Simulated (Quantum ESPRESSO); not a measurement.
The system is Li2HF, space group R-3m.

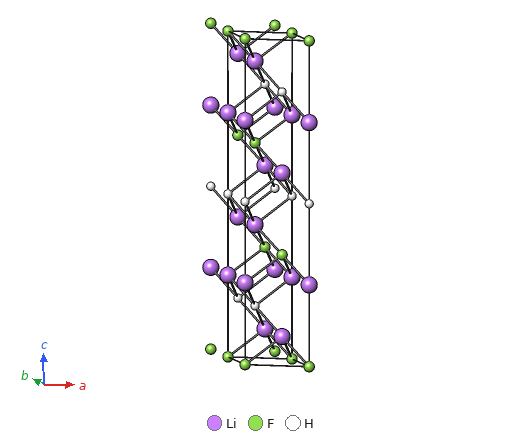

The structure (lithium purple, fluorine green, hydrogen white). Bonds to atoms that aren't drawn are left out. 1×2×1 conventional cells are drawn. Some periodic images of atoms are drawn too.

```
Li F H
1.0
     1.38237    0.79811    4.55965
    -1.38237    0.79811    4.55965
     0.00000   -1.59622    4.55965
Li F H
2 1 1
Cartesian
  0.0000 0.0000 10.2450
  0.0000 0.0000 3.4340
  0.0000 0.0000 0.0000
  0.0000 0.0000 6.8395
```

Method: DFT LDA, scalar-relativistic, plane waves, GBRV ultrasoft pseudopotentials (Quantum ESPRESSO 7.5). Settings: cutoff 45 Ry, 9×9×9 k-mesh, fixed occupations, acoustic sum rule “crystal”.

The structure was built from a prototype and need not be the compound's stable phase.

Question: Give the static dielectric tensor (ions relaxed, fixed cell) at this level of theory.

With one main axis (trigonal system), two principal values must be equal and the third, along that axis, is free. The principal values of the static dielectric tensor (ions relaxed, fixed cell) are 9.41, 9.41 and 9.61.

Static dielectric tensor (ions relaxed, fixed cell):

```
9.41 0.00 0.00
0.00 9.41 0.00
0.00 0.00 9.61
```

Wall times in the study that this comes from, which may hold more runs than are used here (LDA, Li2HF, 4 atoms, k-mesh 9×9×9, cutoff 45 Ry), on shared hosts:

| program | run | hardware | wall time |
| --- | --- | --- | --- |
| Quantum ESPRESSO's pw.x | SCF | 4 MPI ranks of Arm Neoverse V2 | 8 s |
| Quantum ESPRESSO's ph.x | phonons by linear response | 4 MPI ranks of Arm Neoverse V2 | 3.5 min |
| Quantum ESPRESSO's dynmat.x | zone-centre modes, IR and Raman | 1 thread of Arm Neoverse V2 | 0.47 s |

Each time is that of one step. Some steps read the files of earlier runs, which need not all be listed here.

[Host names and launcher messages were left out of these logs when they were recorded.]

[Logs are printed without paths, hosts, clocks, repeated set-up lines and the standing remarks that a program may print on its own settings, such as how far it seeks lower states.]

[Hosts, paths, dates, database ids (printed as entryN), source tags and the programs' standing remarks are cut or masked in the printed files.]
